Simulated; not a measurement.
# H···CHO···H3Si (doublet): what the fields show

Input file:

```
crystal:
  periodic: [false, false, false]
  atoms:
    - {symbol: H, position_ang: [0.230069, -0.465310, -0.073273]}
    - {symbol: C, position_ang: [0.686772, -1.058685, -1.256018]}
    - {symbol: O, position_ang: [1.699532, -0.709976, -1.752289]}
    - {symbol: Si, position_ang: [-0.473870, 0.698981, 0.994469]}
    - {symbol: H, position_ang: [-0.165855, -1.521978, -1.810575]}
    - {symbol: H, position_ang: [0.577671, 1.085905, 1.970859]}
    - {symbol: H, position_ang: [-0.925373, 1.889687, 0.227264]}
    - {symbol: H, position_ang: [-1.628946, 0.081377, 1.699562]}
basis:
  gaussian: {orbitals: def2-TZVPP}
magnetization: {spin_polarized: true, initial_magnetization: 1}
hamiltonian: {xc: pbe0, dispersion: d4}
output: {orbitals: {seedname: orbitals}}
```

Launched as:

```sh
dft run in.yaml --threads 4 --pin off --events-out ev --progress --plain --max-ram 9574MiB
```

A transition-state structure; geometry: PBE0-D4/def2-TZVP.

These are results of UKS PBE0-D4/def2-TZVPP, not measurements.

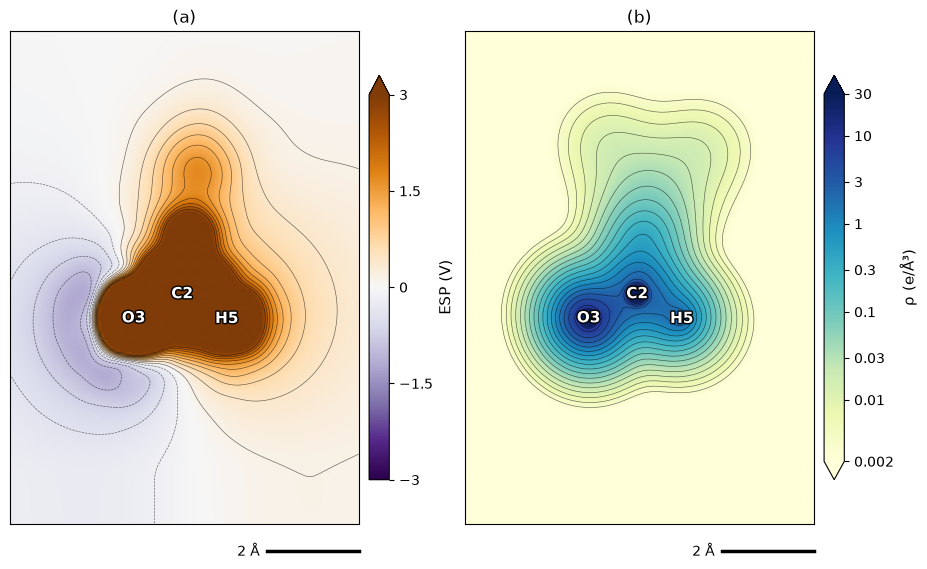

Figure 1. (a) electrostatic potential; (b) total electron density on the plane of atoms O3, C2 and H5.

Q: Describe what can be read from this map.

A: The plane passes through C, O and H nuclei. C–O (1.18 Å): ρ at the midpoint is about 3.6 e/Å³. C–H (1.12 Å): ρ is about 2 e/Å³ halfway. Outside the dense part of the complex the potential is most negative (−1.2 V) near O3.

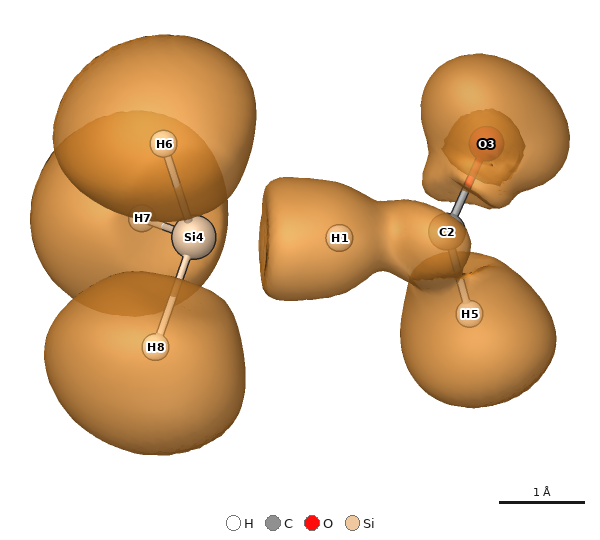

Figure 2. Isosurface of the electron localisation function at 0.75 (orange), seen at a tilt. Only the valence region is drawn (cores and ρ < 0.01 e/Å³ removed).

Q: Identify the bonds, lone pairs and shells in this picture.

A: The surface consists of three regions around hydrogen nuclei, one region on O in which the atom's valence shell and bonds are merged and one joined region spread over several atoms (C, H, Si), in which their bonds and any lone pairs are merged. Along the contacts the grid gives the following. C2···H1 (1.40 Å): the ELF climbs to about 1 towards the hydrogen, whose own shell it is. C–O (1.18 Å): the ELF peaks at about 0.85 between the atoms (a multiple bond).

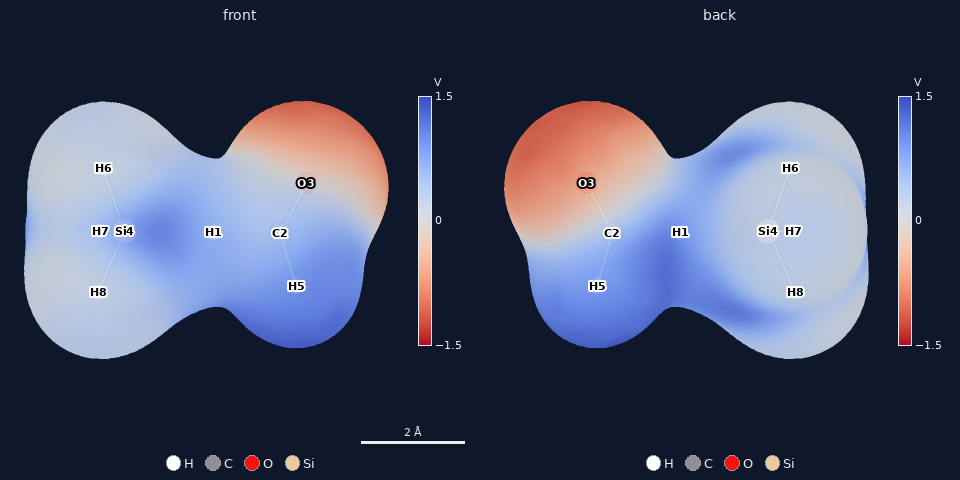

Figure 3. The molecular electrostatic potential painted on the density surface at 0.002 e/bohr³, seen from the front and from behind; red is negative and blue positive.

Q: Describe the electrostatic potential map.

A: The most negative region (about −1.1 V) lies over O3, the most positive (about +1.3 V) over H5. O3 is a likely acceptor of a hydrogen bond.

Timing: a run of the PBE0-D4/def2-TZVPP calculation behind this (8 atoms in its input) took 3.5 s of wall time on 4 threads of Intel Xeon at 2.5 GHz. The host was shared, and the program was a development build.
